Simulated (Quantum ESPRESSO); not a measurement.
# Be2Al (hypothetical, Fm-3m): phonons against volume, part 4 of 6

Which modes of Be2Al (hypothetical) drive its thermal expansion? The crystal structure is hypothetical: it was made by swapping elements on a known structure type.

Quantum ESPRESSO 7.5; DFT PBEsol, scalar-relativistic, plane waves, GBRV ultrasoft pseudopotentials.

So far. Step 3 (Relaxation): After the last step pw.x solved the final cell once more on a basis chosen for it, which moves the energy without moving the atoms. Step 4 (Ground state at this cell): On a basis chosen for the relaxed cell the pressure is 0.13 GPa, small enough for phonons.

## (5) A displaced supercell

System of this step: Be2Al (hypothetical). The structure is orthorhombic, space group Imm2 (No. 44). The conventional cell has a = 7.700 Å, b = 10.890 Å, c = 7.700 Å, α = 90.00°, β = 90.00°, γ = 90.00°. Nearest to Be lie 4 Al at 2.34 to 2.36 Å. Nearest to Be lie 4 Al at 2.36 to 2.37 Å. Be has 4 Al at 2.36 Å nearest. Be has 4 Al at 2.36 Å nearest. Farther neighbours are not listed.

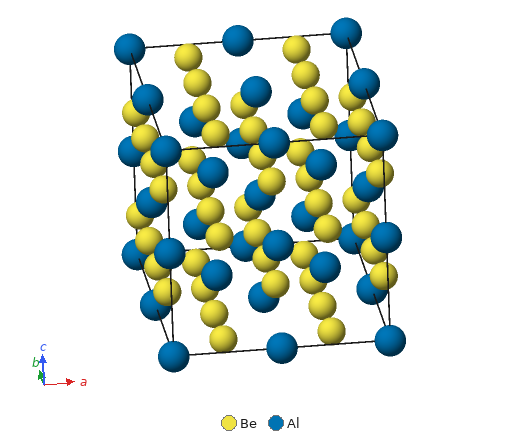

The cell of this step (beryllium yellow, aluminium blue). Some periodic images of atoms are drawn too.

File disp-00002.in:

```
&CONTROL
  calculation = 'scf'
  prefix      = 'x'
  outdir      = './tmp'
  pseudo_dir  = './pseudo'
  tprnfor     = .true.
  disk_io     = 'none'
/
&SYSTEM
  ibrav       = 0
  nat         = 24
  ntyp        = 2
  ecutwfc     = 45.0
  ecutrho     = 270.0
  occupations = 'smearing'
  smearing    = 'mv'
  degauss     = 0.02
/
&ELECTRONS
  conv_thr         = 1.0d-11
  mixing_beta      = 0.7
  electron_maxstep = 100
/
ATOMIC_SPECIES
 Be      9.0122  Be.upf
 Al     26.9815  Al.upf
CELL_PARAMETERS angstrom
     0.000000000    5.444915708    5.444915708
     5.444915708    0.000000000    5.444915708
     5.444915708    5.444915708    0.000000000
ATOMIC_POSITIONS crystal
 Be     0.125000000   0.125000000   0.125000000
 Be     0.625000000   0.125000000   0.125000000
 Be     0.125000000   0.625000000   0.125000000
 Be     0.625000000   0.625000000   0.125000000
 Be     0.125000000   0.125000000   0.625000000
 Be     0.625000000   0.125000000   0.625000000
 Be     0.125000000   0.625000000   0.625000000
 Be     0.625000000   0.625000000   0.625000000
 Be     0.375000000   0.375000000   0.375000000
 Be     0.875000000   0.375000000   0.375000000
 Be     0.375000000   0.875000000   0.375000000
 Be     0.875000000   0.875000000   0.375000000
 Be     0.375000000   0.375000000   0.875000000
 Be     0.875000000   0.375000000   0.875000000
 Be     0.375000000   0.875000000   0.875000000
 Be     0.875000000   0.875000000   0.875000000
 Al     0.002597310   0.000000000   0.000000000
 Al     0.500000000   0.000000000   0.000000000
 Al     0.000000000   0.500000000   0.000000000
 Al     0.500000000   0.500000000   0.000000000
 Al     0.000000000   0.000000000   0.500000000
 Al     0.500000000   0.000000000   0.500000000
 Al     0.000000000   0.500000000   0.500000000
 Al     0.500000000   0.500000000   0.500000000
K_POINTS automatic
 5 5 5 0 0 0
```

Launch:

```console
OMP_NUM_THREADS=1 mpirun -n 4 pw.x -nk 4 -in disp-00002.in > disp-00002.out
```

Output:

```text
[banner, memory and clock lines left out]
Program PWSCF v.7.5

     Message from routine setup:
     using ibrav=0 with symmetry is DISCOURAGED, use correct ibrav instead

     G-vector sticks info

     bravais-lattice index     =            0
     lattice parameter (alat)  =      14.5514  a.u.
     unit-cell volume          =    2178.7133 (a.u.)^3
     number of atoms/cell      =           24
     number of atomic types    =            2
     number of electrons       =        88.00
     number of Kohn-Sham states=           53
     kinetic-energy cutoff     =      45.0000  Ry
     charge density cutoff     =     270.0000  Ry
     scf convergence threshold =      1.0E-11
     mixing beta               =       0.7000
     number of iterations used =            8  plain     mixing
     Exchange-correlation= SLA  PW   PSX  PSC
                           (   1   4  10   8   0   0   0)

     celldm(1)=  14.551408  celldm(2)=   0.000000  celldm(3)=   0.000000
     celldm(4)=   0.000000  celldm(5)=   0.000000  celldm(6)=   0.000000

     crystal axes: (cart. coord. in units of alat)
               a(1) = (   0.000000   0.707107   0.707107 )
               a(2) = (   0.707107   0.000000   0.707107 )
               a(3) = (   0.707107   0.707107   0.000000 )

     reciprocal axes: (cart. coord. in units 2 pi/alat)
               b(1) = ( -0.707107  0.707107  0.707107 )
               b(2) = (  0.707107 -0.707107  0.707107 )
               b(3) = (  0.707107  0.707107 -0.707107 )

     PseudoPot. # 1 for Be read from file:
     ./pseudo/Be.upf
     Pseudo is Ultrasoft, Zval =  4.0
     Using radial grid of  769 points,  6 beta functions with:
                l(1) =   0
                l(2) =   0
                l(3) =   0
                l(4) =   1
                l(5) =   1
                l(6) =   2
     Q(r) pseudized with 10 coefficients,  rinner =    1.000   1.000   1.000
                                                       1.000   1.000

     PseudoPot. # 2 for Al read from file:
     ./pseudo/Al.upf
     Pseudo is Ultrasoft + core correction, Zval =  3.0
     Using radial grid of  893 points,  3 beta functions with:
                l(1) =   0
                l(2) =   1
                l(3) =   2
     Q(r) pseudized with  8 coefficients,  rinner =    0.900   0.900   0.900
                                                       0.900   0.900

     atomic species   valence    mass     pseudopotential
     Be                4.00     9.01220     Be( 1.00)
     Al                3.00    26.98150     Al( 1.00)

      4 Sym. Ops. (no inversion) found

   Cartesian axes

     site n.     atom                  positions (alat units)
         1        Be     tau(   1) = (   0.1767767   0.1767767   0.1767767  )
         2        Be     tau(   2) = (   0.1767767   0.5303301   0.5303301  )
         3        Be     tau(   3) = (   0.5303301   0.1767767   0.5303301  )
         4        Be     tau(   4) = (   0.5303301   0.5303301   0.8838835  )
         5        Be     tau(   5) = (   0.5303301   0.5303301   0.1767767  )
         6        Be     tau(   6) = (   0.5303301   0.8838835   0.5303301  )
         7        Be     tau(   7) = (   0.8838835   0.5303301   0.5303301  )
         8        Be     tau(   8) = (   0.8838835   0.8838835   0.8838835  )
         9        Be     tau(   9) = (   0.5303301   0.5303301   0.5303301  )
        10        Be     tau(  10) = (   0.5303301   0.8838835   0.8838835  )
        11        Be     tau(  11) = (   0.8838835   0.5303301   0.8838835  )
        12        Be     tau(  12) = (   0.8838835   0.8838835   1.2374369  )
        13        Be     tau(  13) = (   0.8838835   0.8838835   0.5303301  )
        14        Be     tau(  14) = (   0.8838835   1.2374369   0.8838835  )
        15        Be     tau(  15) = (   1.2374369   0.8838835   0.8838835  )
        16        Be     tau(  16) = (   1.2374369   1.2374369   1.2374369  )
        17        Al     tau(  17) = (   0.0000000   0.0018366   0.0018366  )
        18        Al     tau(  18) = (   0.0000000   0.3535534   0.3535534  )
        19        Al     tau(  19) = (   0.3535534   0.0000000   0.3535534  )
        20        Al     tau(  20) = (   0.3535534   0.3535534   0.7071068  )
        21        Al     tau(  21) = (   0.3535534   0.3535534   0.0000000  )
        22        Al     tau(  22) = (   0.3535534   0.7071068   0.3535534  )
        23        Al     tau(  23) = (   0.7071068   0.3535534   0.3535534  )
        24        Al     tau(  24) = (   0.7071068   0.7071068   0.7071068  )

     number of k points=    27  Marzari-Vanderbilt smearing, width (Ry)=  0.0200
                       cart. coord. in units 2pi/alat
        k(    1) = (   0.0000000   0.0000000   0.0000000), wk =   0.0160000
        k(    2) = (   0.1414214   0.1414214  -0.1414214), wk =   0.0640000
        k(    3) = (   0.2828427   0.2828427  -0.2828427), wk =   0.0640000
        k(    4) = (   0.2828427  -0.0000000   0.0000000), wk =   0.0320000
        k(    5) = (   0.4242641   0.1414214  -0.1414214), wk =   0.0640000
        k(    6) = (  -0.1414214  -0.4242641   0.4242641), wk =   0.0640000
        k(    7) = (   0.0000000  -0.2828427   0.2828427), wk =   0.0320000
        k(    8) = (   0.5656854  -0.0000000   0.0000000), wk =   0.0320000
        k(    9) = (   0.0000000  -0.5656854   0.5656854), wk =   0.0320000
        k(   10) = (  -0.1414214  -0.4242641   0.7071068), wk =   0.1280000
        k(   11) = (   0.1414214   0.1414214   0.1414214), wk =   0.0640000
        k(   12) = (   0.2828427   0.2828427   0.2828427), wk =   0.0640000
        k(   13) = (  -0.0000000   0.2828427   0.0000000), wk =   0.0640000
        k(   14) = (   0.1414214   0.4242641   0.1414214), wk =   0.1280000
        k(   15) = (  -0.1414214  -0.4242641   0.1414214), wk =   0.1280000
        k(   16) = (  -0.4242641  -0.1414214  -0.1414214), wk =   0.0640000
[...]
k(   20) = (  -0.2828427   0.0000000  -0.2828427), wk =   0.1280000
        k(   21) = (  -0.0000000   0.2828427   0.2828427), wk =   0.0320000
        k(   22) = (  -0.0000000   0.5656854   0.0000000), wk =   0.0640000
        k(   23) = (  -0.5656854   0.0000000  -0.5656854), wk =   0.1280000
        k(   24) = (   0.0000000   0.5656854   0.5656854), wk =   0.0320000
        k(   25) = (  -0.4242641  -0.1414214  -0.7071068), wk =   0.1280000
        k(   26) = (   0.7071068   0.4242641  -0.1414214), wk =   0.0640000
        k(   27) = (  -0.7071068   0.4242641   0.1414214), wk =   0.0640000

     Dense  grid:   163041 G-vectors     FFT dimensions: (  80,  80,  80)

[...]
Davidson diagonalization with overlap
     ethr =  1.00E-13,  avg # of iterations =  1.0

     End of self-consistent calculation

          k = 0.0000 0.0000 0.0000 ( 11017 PWs)   bands (ev):

   -93.9024 -93.9020 -93.8914 -93.8910 -93.8909 -93.8908 -93.8907 -93.8907
   -93.8907 -93.8907 -93.8905 -93.8905 -93.8904 -93.8901 -93.8794 -93.8791
    -3.9886  -1.2759  -1.2758  -1.2757  -1.2757  -0.1814  -0.1797  -0.1795
    -0.1116  -0.1115  -0.1114  -0.1096   0.7844   0.7845   0.7845   3.4940
     3.4941   3.4941   3.4941   3.4942   3.4942   6.0560   6.0561   6.0569
     6.2376   6.2376   6.2376   6.2377   6.2377   6.2378   6.2382   6.2383
     6.8741   6.8742   6.8742   7.6795   7.6796

          k = 0.1414 0.1414-0.1414 ( 11104 PWs)   bands (ev):

   -93.9024 -93.9021 -93.8914 -93.8910 -93.8910 -93.8909 -93.8908 -93.8908
   -93.8907 -93.8906 -93.8905 -93.8905 -93.8904 -93.8901 -93.8794 -93.8791
    -3.8592  -1.9833  -1.2953  -1.2917  -1.2881  -0.5583  -0.5533  -0.5482
     0.1461   0.1497   0.1532   0.8324   1.3545   1.3595   1.3646   2.9176
     2.9219   2.9261   3.6291   3.6293   3.6294   5.3644   5.3693   5.3739
     5.5623   5.5626   5.5628   5.8603   6.2264   6.2264   6.4190   6.4210
     6.4228   6.7189   6.7190   7.7058   7.7072

          k = 0.2828 0.2828-0.2828 ( 11126 PWs)   bands (ev):

   -93.9024 -93.9021 -93.8914 -93.8911 -93.8910 -93.8909 -93.8909 -93.8908
   -93.8906 -93.8906 -93.8906 -93.8905 -93.8904 -93.8901 -93.8794 -93.8791
    -3.4727  -2.8367  -1.2356  -1.2305  -1.2256  -0.9922  -0.9869  -0.9814
     0.8050   0.8099   0.8147   1.6505   1.6557   1.6608   2.3822   2.7047
[...]
6.8906   6.8918   6.8929   7.3501   7.3509

          k = 0.2828-0.0000 0.0000 ( 11138 PWs)   bands (ev):

[...]
6.7737   6.9109   6.9111   8.1075   8.1833

          k = 0.4243 0.1414-0.1414 ( 11133 PWs)   bands (ev):

[...]
6.8495   7.5318   7.5357   7.6948   7.7040

          k =-0.1414-0.4243 0.4243 ( 11124 PWs)   bands (ev):

[...]
7.2175   7.2423   7.5362   7.6606   7.6694

          k = 0.0000-0.2828 0.2828 ( 11099 PWs)   bands (ev):

[...]
6.9739   6.9828   7.2473   7.5178   7.5181

          k = 0.5657-0.0000 0.0000 ( 11106 PWs)   bands (ev):

[...]
6.3394   6.5400   8.1936   8.2009   8.2037

          k = 0.0000-0.5657 0.5657 ( 11100 PWs)   bands (ev):

[...]
6.8130   6.8132   7.6604   8.3538   8.7118

          k =-0.1414-0.4243 0.7071 ( 11074 PWs)   bands (ev):

[...]
7.1565   7.3419   7.8117   7.8163   7.9805

          k = 0.1414 0.1414 0.1414 ( 11104 PWs)   bands (ev):

[...]
6.4221   6.7188   6.7189   7.7062   7.7074

          k = 0.2828 0.2828 0.2828 ( 11126 PWs)   bands (ev):

[...]
6.8911   6.8918   6.8924   7.3502   7.3507

          k =-0.0000 0.2828 0.0000 ( 11138 PWs)   bands (ev):

[...]
6.7737   6.9110   6.9111   8.1072   8.1823

          k = 0.1414 0.4243 0.1414 ( 11133 PWs)   bands (ev):

[...]
6.8495   7.5329   7.5349   7.6947   7.7042

          k =-0.1414-0.4243 0.1414 ( 11133 PWs)   bands (ev):

[...]
6.8495   7.5328   7.5348   7.6948   7.7041

          k =-0.4243-0.1414-0.1414 ( 11133 PWs)   bands (ev):

[...]
6.8494   7.5336   7.5339   7.6949   7.7041

          k =-0.4243-0.1414-0.4243 ( 11124 PWs)   bands (ev):

[...]
k = 0.4243 0.1414-0.4243 ( 11124 PWs)   bands (ev):

[...]
k = 0.1414 0.4243 0.4243 ( 11124 PWs)   bands (ev):

[...]
k =-0.2828 0.0000-0.2828 ( 11099 PWs)   bands (ev):

[...]
6.9761   6.9806   7.2472   7.5165   7.5196

          k =-0.0000 0.2828 0.2828 ( 11099 PWs)   bands (ev):

[...]
6.9784   6.9784   7.2472   7.5181   7.5181

          k =-0.0000 0.5657 0.0000 ( 11106 PWs)   bands (ev):

[...]
6.3394   6.5400   8.1961   8.2007   8.2043

          k =-0.5657 0.0000-0.5657 ( 11100 PWs)   bands (ev):

[...]
6.8115   6.8146   7.6606   8.3538   8.7144

          k = 0.0000 0.5657 0.5657 ( 11100 PWs)   bands (ev):

[...]
6.8130   6.8130   7.6606   8.3538   8.7152

          k =-0.4243-0.1414-0.7071 ( 11074 PWs)   bands (ev):

[...]
7.1565   7.3419   7.8117   7.8163   7.9805

          k = 0.7071 0.4243-0.1414 ( 11074 PWs)   bands (ev):

[...]
2.6843   2.6843   3.1535   3.4082   3.5702   3.6515   4.1321   4.1322
     4.2880   4.2888   4.3369   4.3378   4.6145   5.8365   5.8366   6.7036
     7.1565   7.3419   7.8139   7.8140   7.9804

          k =-0.7071 0.4243 0.1414 ( 11074 PWs)   bands (ev):

   -93.9024 -93.9020 -93.8912 -93.8912 -93.8910 -93.8910 -93.8908 -93.8908
   -93.8907 -93.8906 -93.8905 -93.8904 -93.8903 -93.8902 -93.8794 -93.8791
    -3.1303  -2.4970  -2.4970  -2.2828  -0.9155  -0.9154  -0.6906  -0.1367
     1.1358   1.1358   1.3821   1.5097   1.8392   2.2099   2.6692   2.6693
     2.6845   2.6846   3.1535   3.4082   3.5702   3.6514   4.1321   4.1322
     4.2887   4.2888   4.3360   4.3378   4.6145   5.8365   5.8365   6.7037
     7.1565   7.3419   7.8139   7.8140   7.9806

     the Fermi energy is     5.3210 ev

!    total energy              =    -501.86374697 Ry
     estimated scf accuracy    <          6.9E-12 Ry
     smearing contrib. (-TS)   =       0.00216773 Ry
     internal energy E=F+TS    =    -501.86591470 Ry

     The total energy is F=E-TS. E is the sum of the following terms:
     one-electron contribution =    -278.63002789 Ry
     hartree contribution      =      91.90069746 Ry
     xc contribution           =    -111.94274448 Ry
     ewald contribution        =    -203.19383980 Ry

     convergence has been achieved in  14 iterations

     Forces acting on atoms (cartesian axes, Ry/au):

     atom    1 type  1   force =     0.00143709    0.00134075    0.00134075
     atom    2 type  1   force =    -0.00133002    0.00126516    0.00126516
     atom    3 type  1   force =     0.00000578   -0.00008760   -0.00007243
     atom    4 type  1   force =    -0.00000203    0.00006071    0.00005857
     atom    5 type  1   force =     0.00000578   -0.00007243   -0.00008760
     atom    6 type  1   force =    -0.00000203    0.00005857    0.00006071
     atom    7 type  1   force =     0.00006563   -0.00000576   -0.00000576
     atom    8 type  1   force =    -0.00006623   -0.00000672   -0.00000672
     atom    9 type  1   force =    -0.00006563   -0.00000576   -0.00000576
     atom   10 type  1   force =     0.00006623   -0.00000672   -0.00000672
     atom   11 type  1   force =     0.00000203    0.00006071    0.00005857
     atom   12 type  1   force =    -0.00000578   -0.00008760   -0.00007243
     atom   13 type  1   force =     0.00000203    0.00005857    0.00006071
     atom   14 type  1   force =    -0.00000578   -0.00007243   -0.00008760
     atom   15 type  1   force =    -0.00143709    0.00134075    0.00134075
     atom   16 type  1   force =     0.00133002    0.00126516    0.00126516
     atom   17 type  2   force =     0.00000000   -0.00506484   -0.00506484
     atom   18 type  2   force =    -0.00000000   -0.00008135   -0.00008135
     atom   19 type  2   force =    -0.00003181    0.00005475   -0.00004947
     atom   20 type  2   force =     0.00003181   -0.00004947    0.00005475
     atom   21 type  2   force =    -0.00003181   -0.00004947    0.00005475
     atom   22 type  2   force =     0.00003181    0.00005475   -0.00004947
     atom   23 type  2   force =    -0.00000000   -0.00001764   -0.00001764
     atom   24 type  2   force =     0.00000000    0.00004792    0.00004792

     Total force =     0.008527     Total SCF correction =     0.000005
     Message from routine punch:
     Nothing written, as per user request (disk_io='none')
```

It took 2.9 min on 4 MPI ranks of Arm Neoverse V2, shared host.

Force by atom:

```tsv
atom	x (eV/Å)	y (eV/Å)	z (eV/Å)	size
Be1	0.037	0.034	0.034	0.061
Be2	-0.034	0.033	0.033	0.057
Be3	0.000	-0.002	-0.002	0.003
Be4	0.000	0.002	0.002	0.002
Be5	0.000	-0.002	-0.002	0.003
Be6	0.000	0.002	0.002	0.002
Be7	0.002	0.000	0.000	0.002
Be8	-0.002	0.000	0.000	0.002
Be9	-0.002	0.000	0.000	0.002
Be10	0.002	0.000	0.000	0.002
Be11	0.000	0.002	0.002	0.002
Be12	0.000	-0.002	-0.002	0.003
Be13	0.000	0.002	0.002	0.002
Be14	0.000	-0.002	-0.002	0.003
Be15	-0.037	0.034	0.034	0.061
Be16	0.034	0.033	0.033	0.057
Al17	0.000	-0.130	-0.130	0.184
Al18	0.000	-0.002	-0.002	0.003
Al19	-0.001	0.001	-0.001	0.002
Al20	0.001	-0.001	0.001	0.002
Al21	-0.001	-0.001	0.001	0.002
Al22	0.001	0.001	-0.001	0.002
Al23	0.000	0.000	0.000	0.001
Al24	0.000	0.001	0.001	0.002
```

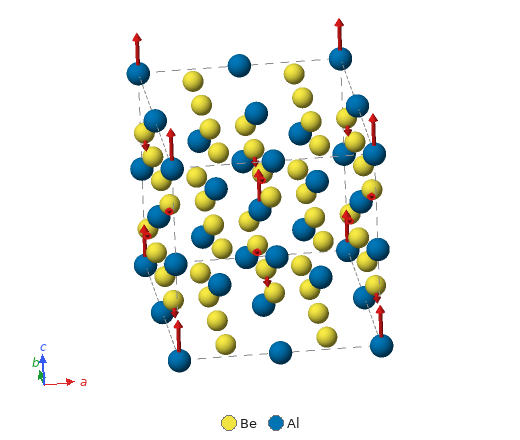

Force as arrows, the longest 0.184 eV/Å. Some periodic images of atoms are drawn too.

## (6) Forces on a displaced cell

One atom (for the harmonic constants) or a pair of atoms (for the cubic ones) is moved by a few hundredths of an ångström; the forces on all atoms give a column of force constants. The threshold is tight because the forces are small.

disp-00001.in, as its differences from disp-00002.in of step 5:

```diff
@@ -31,3 +31,3 @@
 ATOMIC_POSITIONS crystal
- Be     0.125000000   0.125000000   0.125000000
+ Be     0.127597310   0.125000000   0.125000000
  Be     0.625000000   0.125000000   0.125000000
@@ -47,3 +47,3 @@
  Be     0.875000000   0.875000000   0.875000000
- Al     0.002597310   0.000000000   0.000000000
+ Al     0.000000000   0.000000000   0.000000000
  Al     0.500000000   0.000000000   0.000000000
```

Launch:

```console
OMP_NUM_THREADS=1 mpirun -n 4 pw.x -nk 4 -in disp-00001.in > disp-00001.out
```

Output:

```text
[banner, memory and clock lines left out]
Program PWSCF v.7.5

     Message from routine setup:
     using ibrav=0 with symmetry is DISCOURAGED, use correct ibrav instead

     G-vector sticks info

     bravais-lattice index     =            0
     lattice parameter (alat)  =      14.5514  a.u.
     unit-cell volume          =    2178.7133 (a.u.)^3
     number of atoms/cell      =           24
     number of atomic types    =            2
[...]
atom    2 type  1   force =     0.00000328    0.00025012    0.00025012
     atom    3 type  1   force =     0.00015948   -0.00001276    0.00008920
[...]
atom   23 type  2   force =     0.00006566   -0.00000642   -0.00000642
     atom   24 type  2   force =    -0.00006583   -0.00000665   -0.00000665

     Total force =     0.004758     Total SCF correction =     0.000005
     Message from routine punch:
     Nothing written, as per user request (disk_io='none')
[key lines of the parts left out:]
!    total energy              =    -501.86381991 Ry
the Fermi energy is     5.3210 ev
convergence has been achieved in  13 iterations
```

Wall time 3.8 min (4 MPI ranks); 15 min of CPU time.

(Part 4 of 6 ends here.)

[Logs are printed without paths, hosts, clocks, repeated set-up lines and the standing remarks that a program may print on its own settings, such as how far it seeks lower states.]

[Hosts, paths, dates, database ids (printed as entryN), source tags and the programs' standing remarks are cut or masked in the printed files.]

[A step with changed settings may run another functional than the one named; its input shows which.]

[Of the runs on displaced cells, only some may be shown.]
